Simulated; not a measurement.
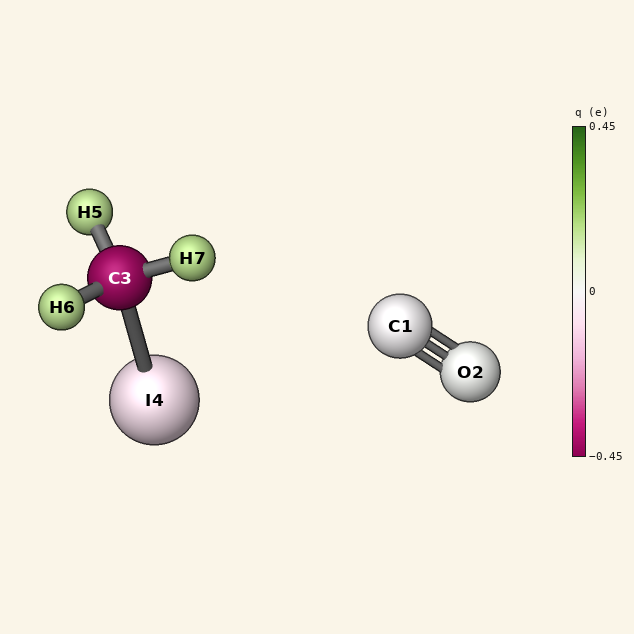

Atoms are coloured by their Mulliken charges. Computed geometry: PBE0-D4/def2-TZVP optimisation. Level of theory: RKS PBE0-D4/def2-TZVP, core potentials on I.

List the Mulliken charges.

```
atom  value (e)
  C1      −0.01
  O2       0.01
  C3      −0.41
  I4      −0.07
  H5       0.16
  H6       0.16
  H7       0.17
```

Mulliken values depend strongly on the basis set and can even reverse the polarity of a bond.

Cost: the PBE0-D4/def2-TZVP vibrational analysis behind this (7 atoms in its input) took 54 s of wall time on 4 threads of Intel Xeon Platinum 8488C. The host was shared, so the time is rough. The program was a development build.
